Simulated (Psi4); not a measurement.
## Excited-state calculation, with input and output: CaF (part 2 of 2)

The same run, continued: CaF, multiplicity 2; TDDFT (LRC-wPBEh)/pcSseg-2, UKS (Psi4 1.11). The geometry comes from this level: GFN2-xTB.

Geometry of the input (Å):
```
F  0.0000  0.0000  0.0000
Ca 0.0000  0.0000  1.8530
```

Log, continued
```
******************************************************************************************
**********                               WARNING                                **********
**********       The names of excited state variables changed between 1.5       **********
**********     and 1.6. For a quick solution, remove the symmetry specifier     **********
**********   from the variable name. For full details, see 'Notes on Psivars'   **********
**********                        in the documentation.                         **********
******************************************************************************************

         ---------------------------------------------------------
                         TDSCF excitation energies
         ---------------------------------------------------------

  ==> Options <==

     Residual threshold  : 1.0000e-04
     Initial guess       : denominators
     Reference           : UHF
     Solver type         : RPA (Hamiltonian)

  ==> Requested Excitations <==

      2 singlet states with A1 symmetry
      2 singlet states with A2 symmetry
      2 singlet states with B1 symmetry
      2 singlet states with B2 symmetry

  ==> Seeking the lowest 2 singlet states with A1 symmetry

                        Generalized Hamiltonian Solver

  ==> Options <==

    Max number of iterations        = 60
    Eigenvector tolerance           = 1.0000e-04
    Max number of expansion vectors = 400

  => Iterations <=
                              Max[D[value]]     Max[|R|]   # vectors
  HamiltonianSolver iter   1:   8.85610e-02  1.16072e-01      8
  HamiltonianSolver iter   2:   2.69220e-03  3.80701e-02     12
  HamiltonianSolver iter   3:   1.94746e-04  1.05418e-02     16
  HamiltonianSolver iter   4:   1.02397e-05  2.54264e-03     20
  HamiltonianSolver iter   5:   7.48757e-07  7.58167e-04     24
  HamiltonianSolver iter   6:   8.37923e-08  2.53131e-04     26
  HamiltonianSolver iter   7:   1.14486e-08  6.19536e-05     28      Converged

  ==> Seeking the lowest 2 singlet states with A2 symmetry

                        Generalized Hamiltonian Solver

  ==> Options <==

    Max number of iterations        = 60
    Eigenvector tolerance           = 1.0000e-04
    Max number of expansion vectors = 400

  => Iterations <=
                              Max[D[value]]     Max[|R|]   # vectors
  HamiltonianSolver iter   1:   3.06979e-01  5.26388e-02      8
  HamiltonianSolver iter   2:   1.08258e-03  1.52117e-02     12
  HamiltonianSolver iter   3:   5.43460e-05  4.02095e-03     16
  HamiltonianSolver iter   4:   6.76516e-06  3.36531e-03     20
  HamiltonianSolver iter   5:   1.43059e-06  6.99507e-04     24
  HamiltonianSolver iter   6:   9.09952e-08  2.31225e-04     26
  HamiltonianSolver iter   7:   3.50503e-09  2.43761e-05     28      Converged

  ==> Seeking the lowest 2 singlet states with B1 symmetry

                        Generalized Hamiltonian Solver

  ==> Options <==

    Max number of iterations        = 60
    Eigenvector tolerance           = 1.0000e-04
    Max number of expansion vectors = 400

  => Iterations <=
                              Max[D[value]]     Max[|R|]   # vectors
  HamiltonianSolver iter   1:   1.38853e-01  1.32448e-01      8
  HamiltonianSolver iter   2:   3.64123e-03  3.72082e-02     12
  HamiltonianSolver iter   3:   1.91511e-04  8.58305e-03     16
  HamiltonianSolver iter   4:   2.19273e-06  6.42967e-04     20
  HamiltonianSolver iter   5:   3.82347e-08  1.49372e-04     24
  HamiltonianSolver iter   6:   3.06149e-09  6.01465e-05     26      Converged

  ==> Seeking the lowest 2 singlet states with B2 symmetry

                        Generalized Hamiltonian Solver

  ==> Options <==

    Max number of iterations        = 60
    Eigenvector tolerance           = 1.0000e-04
    Max number of expansion vectors = 400

  => Iterations <=
                              Max[D[value]]     Max[|R|]   # vectors
  HamiltonianSolver iter   1:   1.38853e-01  1.32448e-01      8
  HamiltonianSolver iter   2:   3.64123e-03  3.72082e-02     12
  HamiltonianSolver iter   3:   1.91511e-04  8.58305e-03     16
  HamiltonianSolver iter   4:   2.19273e-06  6.42967e-04     20
  HamiltonianSolver iter   5:   3.82347e-08  1.49372e-04     24
  HamiltonianSolver iter   6:   3.06165e-09  6.01465e-05     26      Converged

******************************************************************************************
**********                               WARNING                                **********
**********  Length-gauge rotatory strengths are **NOT** gauge-origin invariant  **********
******************************************************************************************

                                    Excitation Energy         Total Energy        Oscillator Strength             Rotatory Strength
     #   Sym: GS->ES (Trans)        au              eV              au          au (length)    au (velocity)    au (length)    au (velocity)
    ---- -------------------- --------------- --------------- --------------- --------------- --------------- --------------- ---------------
     1      A1->B2 (1 B2)      0.07041         1.91595        -777.20446       0.2299          0.1888          0.0000         -0.0000
     2      A1->B1 (1 B1)      0.07041         1.91595        -777.20446       0.2299          0.1888          0.0000         -0.0000
     3      A1->A2 (1 A2)      0.08036         2.18684        -777.19450       0.0000          0.0000          0.0000         -0.0000
     4      A1->A1 (1 A1)      0.08037         2.18699        -777.19450       0.0000          0.0000          0.0000         -0.0000
     5      A1->A1 (1 A1)      0.08566         2.33101        -777.18920       0.1588          0.1218          0.0000         -0.0000
     6      A1->B1 (1 B1)      0.13731         3.73627        -777.13756       0.0867          0.0666          0.0000         -0.0000
     7      A1->B2 (1 B2)      0.13731         3.73627        -777.13756       0.0867          0.0666          0.0000         -0.0000
     8      A1->A2 (1 A2)      0.30583         8.32215        -776.96903       0.0000          0.0000          0.0000         -0.0000

Contributing excitations and de-excitations
Only contributions with abs(coeff) > 1.00e-01 will be printed:

Excited State    1 (1 B2):   0.07041 au   647.12 nm f = 0.2299
Alpha orbitals:
  Sums of squares: Xssq =  1.001416e+00; Yssq =  1.719088e-03; Xssq - Yssq =  9.996967e-01
      9a1 (a) ->   4b2 (a)    0.981191 (96.274%)
      9a1 (a) ->   5b2 (a)   -0.193786 ( 3.755%)
Beta orbitals:
  Sums of squares: Xssq =  9.126136e-04; Yssq =  6.092959e-04; Xssq - Yssq =  3.033177e-04

Excited State    2 (1 B1):   0.07041 au   647.12 nm f = 0.2299
Alpha orbitals:
  Sums of squares: Xssq =  1.001416e+00; Yssq =  1.719087e-03; Xssq - Yssq =  9.996967e-01
      9a1 (a) ->   4b1 (a)    0.981191 (96.274%)
      9a1 (a) ->   5b1 (a)   -0.193786 ( 3.755%)
Beta orbitals:
  Sums of squares: Xssq =  9.126136e-04; Yssq =  6.092959e-04; Xssq - Yssq =  3.033177e-04

Excited State    3 (1 A2):   0.08036 au   566.96 nm f = 0.0000
Alpha orbitals:
  Sums of squares: Xssq =  1.002209e+00; Yssq =  2.236559e-03; Xssq - Yssq =  9.999725e-01
      9a1 (a) ->   1a2 (a)    0.999381 (99.876%)
Beta orbitals:
  Sums of squares: Xssq =  7.480767e-05; Yssq =  4.727926e-05; Xssq - Yssq =  2.752841e-05

Excited State    4 (1 A1):   0.08037 au   566.92 nm f = 0.0000
Alpha orbitals:
  Sums of squares: Xssq =  1.002206e+00; Yssq =  2.233534e-03; Xssq - Yssq =  9.999725e-01
      9a1 (a) ->  11a1 (a)   -0.999380 (99.876%)
Beta orbitals:
  Sums of squares: Xssq =  7.479663e-05; Yssq =  4.726812e-05; Xssq - Yssq =  2.752851e-05

Excited State    5 (1 A1):   0.08566 au   531.89 nm f = 0.1588
Alpha orbitals:
  Sums of squares: Xssq =  1.000817e+00; Yssq =  1.162541e-03; Xssq - Yssq =  9.996541e-01
      9a1 (a) ->  10a1 (a)   -0.988932 (97.799%)
      9a1 (a) ->  13a1 (a)    0.108262 ( 1.172%)
Beta orbitals:
  Sums of squares: Xssq =  7.836722e-04; Yssq =  4.377783e-04; Xssq - Yssq =  3.458939e-04

Excited State    6 (1 B1):   0.13731 au   331.84 nm f = 0.0867
Alpha orbitals:
  Sums of squares: Xssq =  1.000877e+00; Yssq =  1.222692e-03; Xssq - Yssq =  9.996538e-01
      9a1 (a) ->   4b1 (a)   -0.194612 ( 3.787%)
      9a1 (a) ->   5b1 (a)   -0.978169 (95.681%)
Beta orbitals:
  Sums of squares: Xssq =  5.240820e-04; Yssq =  1.779223e-04; Xssq - Yssq =  3.461597e-04

Excited State    7 (1 B2):   0.13731 au   331.84 nm f = 0.0867
Alpha orbitals:
  Sums of squares: Xssq =  1.000877e+00; Yssq =  1.222692e-03; Xssq - Yssq =  9.996538e-01
      9a1 (a) ->   4b2 (a)   -0.194612 ( 3.787%)
      9a1 (a) ->   5b2 (a)   -0.978169 (95.681%)
Beta orbitals:
  Sums of squares: Xssq =  5.240819e-04; Yssq =  1.779223e-04; Xssq - Yssq =  3.461597e-04

Excited State    8 (1 A2):   0.30583 au   148.98 nm f = 0.0000
Alpha orbitals:
  Sums of squares: Xssq =  1.000358e+00; Yssq =  7.381687e-04; Xssq - Yssq =  9.996201e-01
      8a1 (a) ->   1a2 (a)    0.121644 ( 1.480%)
      9a1 (a) ->   2a2 (a)    0.744326 (55.402%)
      3b1 (a) ->   4b2 (a)   -0.461400 (21.289%)
      3b2 (a) ->   4b1 (a)   -0.461400 (21.289%)
Beta orbitals:
  Sums of squares: Xssq =  3.891729e-04; Yssq =  9.281031e-06; Xssq - Yssq =  3.798918e-04

******************************************************************************************
**********                               WARNING                                **********
**********       The names of excited state variables changed between 1.5       **********
**********     and 1.6. For a quick solution, remove the symmetry specifier     **********
**********   from the variable name. For full details, see 'Notes on Psivars'   **********
**********                        in the documentation.                         **********
******************************************************************************************

  Variable Map:
  ----------------------------------------------------------------------------
  "CURRENT ENERGY"              =>    -777.274866197119
  "CURRENT REFERENCE ENERGY"    =>    -777.274866197119
  "DD SOLVATION ENERGY"         =>       0.000000000000
  "DFT FUNCTIONAL TOTAL ENERGY" =>    -777.274866197119
  "DFT TOTAL ENERGY"            =>    -777.274866197119
  "DFT VV10 ENERGY"             =>       0.000000000000
  "DFT XC ENERGY"               =>     -34.768793501300
  "GRID ELECTRONS ALPHA"        =>      14.999960467749
  "GRID ELECTRONS BETA"         =>      13.999960525094
  "GRID ELECTRONS TOTAL"        =>      28.999920992844
  "NUCLEAR REPULSION ENERGY"    =>      51.405541391079
  "ONE-ELECTRON ENERGY"         =>   -1171.068570717644
  "PCM POLARIZATION ENERGY"     =>       0.000000000000
  "PE ENERGY"                   =>       0.000000000000
  "SCF ITERATION ENERGY"        =>    -777.274866197119
  "SCF ITERATIONS"              =>      10.000000000000
  "SCF TOTAL ENERGY"            =>    -777.274866197119
  "TWO-ELECTRON ENERGY"         =>     377.156956630745
  "XC GRID RADIAL POINTS"       =>      75.000000000000
  "XC GRID SPHERICAL POINTS"    =>     302.000000000000
  "XC GRID TOTAL POINTS"        =>   29374.000000000000

  Array Variable Map:
  ----------------------------------------------------------------------------
  "CURRENT DIPOLE"              =>       0.000000000000 ... 0.887518542491 1 by 3
  "SCF DIPOLE"                  =>       0.000000000000 ... 0.887518542491 1 by 3
  "SCF TOTAL ENERGIES"          =>    -776.525625205562 ... -777.274866197119 1 by 11

    Psi4 run time: 0:00:11.80
```

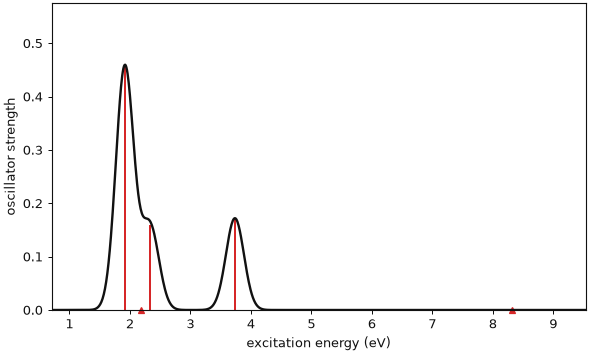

Computed excitations as sticks (degenerate states added up, dark ones marked on the axis), with a Gaussian envelope of 0.35 eV full width at half maximum, scaled to the tallest. Of the 8 states the lowest lies at 1.92 eV (f = 0.230); the strongest line is at 1.92 eV, or 647 nm (f = 0.460, summed over 2 states that lie within 0.004 eV).

Summary

| quantity | value |
| --- | --- |
| outcome | converged |
| total energy | −777.274866 hartree |
| basis functions | 86 |
| ⟨S²⟩ | 0.750 |
| dipole moment | 2.26 D |
| lowest excitation | 1.92 eV |
| hardware | 1 thread of AMD EPYC (Zen 5), 16 GiB of memory available, shared host |
| wall time | 13 s |
| peak memory | 0.34 GiB |

Settings noted for this run: mom_start set to 5; maxiter set to 100 (from 60); damping_percentage set to null (from 40). Also noted for this run: occupations held by overlap or a lasting level shift; may not be the lowest state.
